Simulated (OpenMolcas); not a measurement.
Multiconfigurational calculation, with input and output: Re⁶⁺ complex

System: Re⁶⁺ with 6 ligands (O and Cl; tetragonal octahedron, 1.93 Å), neutralised by 6 outer point charges of +0.67 e, whose field is part of the energies.
Method: state-averaged SS-CASPT2, IPEA shift 0.25, imaginary shift 0.1 hartree, closed shells 5s 5p of the metal and the valence shells of the ligands correlated, active space 1 electron in the shell 5d, basis ANO-RCC-VTZP on the metal and ANO-RCC-VDZP on the ligands, DKH2 scalar Hamiltonian, spin-orbit coupling by RASSI with atomic mean-field integrals (OpenMolcas).

The input:
```
&GATEWAY
Coord
7

Re 0.0 0.0 0.0
O 1.930000 0.000000 0.000000
O 0.000000 1.930000 0.000000
O -1.930000 0.000000 0.000000
O 0.000000 -1.930000 0.000000
Cl 0.000000 0.000000 2.171250
Cl 0.000000 0.000000 -2.171250
Basis=Re.ANO-RCC-VTZP,Cl.ANO-RCC-VDZP,O.ANO-RCC-VDZP
Group=XYZ
NoMove
AngMom=0.0 0.0 0.0
AMFI
RICD
XField
3 Angstrom 0
4.730000 0.000000 0.000000 0.666667
0.000000 4.730000 0.000000 0.666667
0.000000 0.000000 4.971250 0.666667
&SEWARD
&RASSCF
FileOrb=start.orb
Symmetry=1
Spin=2
nActEl=1 0 0
Inactive=34 38
Ras2=5 0
CIRoot=5 5 1
SDav=5
CIMx=300
Iter=150 100
PrWF=0.3
OrbListing=Nothing
MaxOrb=0
LevShft=1.0
>>> COPY $Project.JobIph JOB001
&RASSI
NrOfJobIphs=1 5
1 2 3 4 5
IphNames
JOB001
EJob
SpinOrbit
DIPRint=1.0
SOCoupling=1000.0
Subsets=2
Property=9
'ANGMOM' 1 'ANGMOM' 2 'ANGMOM' 3 'MLTPL  1' 1 'MLTPL  1' 2 'MLTPL  1' 3
'AMFI' 1 'AMFI' 2 'AMFI' 3
SOProperty=3
'ANGMOM' 1 'ANGMOM' 2 'ANGMOM' 3
>>> COPY JOB001 $Project.JobIph
&CASPT2
Multistate=5 1 2 3 4 5
NoMult
Frozen=21 23
IPEA=0.25
Imaginary=0.1
MaxIter=60
WThr=0.0 0.3 0.05
PrWF=0.5
NoMix
```

The file start.orb holds starting orbitals from an earlier step. A driver script formed the levels outside the program, from RASSI's spin-orbit matrix and the CASPT2 energies (for multi-state variants, the effective Hamiltonian), averaged over the components of each term or state. The log and the time are those of the CASPT2 step.

Launched with:
```bash
OMP_NUM_THREADS=1 MOLCAS_MEM=2457 MOLCAS_PROJECT=a pymolcas a.inp > a.log  # once for each step of the input, in one work folder
```

Output (extracts):
```
--- CASPT2 ---
Orbital specifications:
      -----------------------

      Symmetry species                           1   2
                                                ag  au
      Frozen orbitals                           21  23
      Inactive orbitals                         13  15
      Active orbitals                            5   0
      Secondary orbitals                        58  61
      Deleted orbitals                           0   0
      Number of basis functions                 97  99
Type of calculation                        SS-CASPT2
      Fock operator                              state-specific
      IPEA shift                                 0.25
      Real shift                                 0.00
      Imaginary shift                            0.10
      The input orbitals will be transformed to quasi-canonical
Reference energy:      -17899.1379481737
      E2 (Non-variational):      -1.8021238995
      Shift correction:          -0.0034298029
      E2 (Variational):          -1.8055537024
      Total energy:          -17900.9435018761
      Residual norm:              0.0000006393
      Reference weight:           0.59669
      Contributions to the CASPT2 correlation energy
      Active & Virtual Only:         -0.0000000107
      One Inactive Excited:          -0.0896528814
      Two Inactive Excited:          -1.7124710074
Reference energy:      -17899.1379481737
      E2 (Non-variational):      -1.8021240097
      Shift correction:          -0.0034298054
      E2 (Variational):          -1.8055538151
      Total energy:          -17900.9435019887
      Residual norm:              0.0000006393
      Reference weight:           0.59669
      Contributions to the CASPT2 correlation energy
      Active & Virtual Only:         -0.0000000107
      One Inactive Excited:          -0.0896530070
      Two Inactive Excited:          -1.7124709920
::    CASPT2 Root  1     Total energy: -17900.94350188
::    CASPT2 Root  2     Total energy: -17900.94350199
::    CASPT2 Root  3     Total energy: -17900.91257478
::    CASPT2 Root  4     Total energy: -17900.87093982
::    CASPT2 Root  5     Total energy: -17900.74075628
```

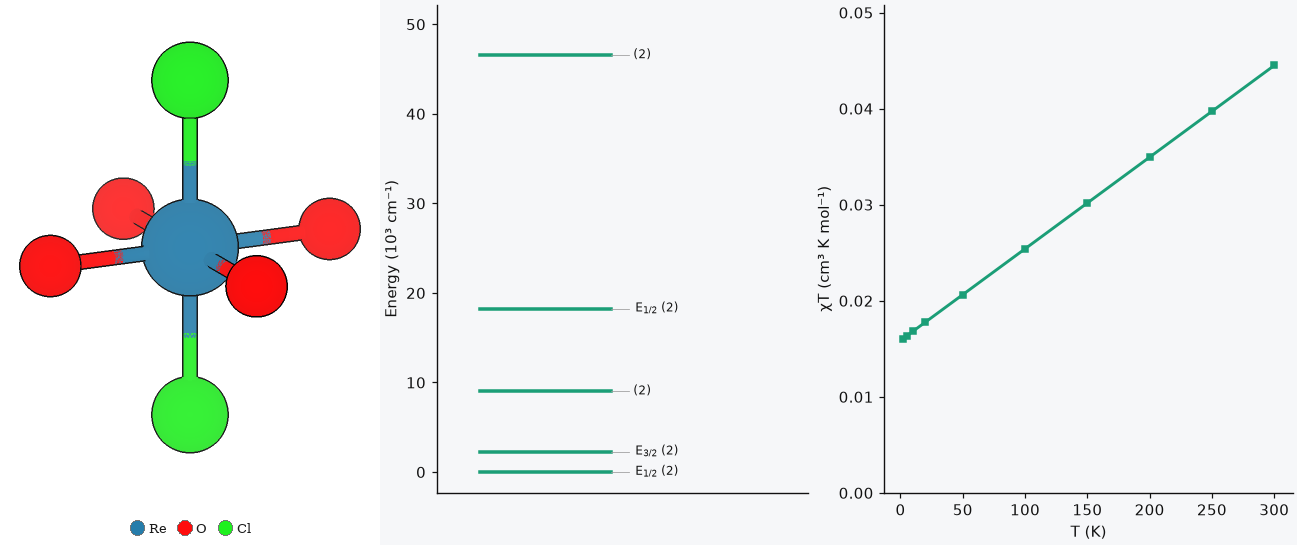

Figure 1. Re⁶⁺ (5d) with 6 ligands, O²⁻ with axial Cl⁻, at 1.93 Å (arrangement: tetragonal octahedron, D4h), axial distortion 1.125, neutralised by outer point charges of +0.67 e, and its levels and susceptibility. Labels give the representation in O, Td, D4 or D3 as the site allows (double group for half-integer spin) where it could be assigned and, in brackets, the degeneracy; spin-free states, where drawn, share the zero of the spin-orbit levels. Powder susceptibility by Van Vleck's formula. The ground level is E₁/₂, a Kramers doublet, 100 % from states of spin multiplicity 2. Its principal g values are 0.27, 0.27 and 0.60. The next level lies at 2,270 cm⁻¹ (E₃/₂). χT is 0.0161 cm³ K mol⁻¹ at 2 K and 0.0445 at 300 K, an effective moment of 0.60 μB.

Key numbers:

| quantity | value |
| --- | --- |
| outcome | converged |
| energy of the lowest spin-free term | −17900.94350 hartree |
| energy of the lowest spin-orbit level | −17900.95167 hartree |
| CASPT2 correlation energy | −1.8056 hartree |
| largest spread among components of a term | 0.0 cm⁻¹ |
| lowest reference weight | 0.581 |
| hardware | 1 thread of Arm Neoverse V1, 24 GiB of memory available, shared host |
| wall time | 38 s |
| peak memory | 0.65 GiB |

Notes:

To bear in mind: covalent bonds, ligand orbitals missing from the active space; bare point charges leave oxide and sulfide ligands too diffuse, field too small; distances are set from ionic radii, not optimised.
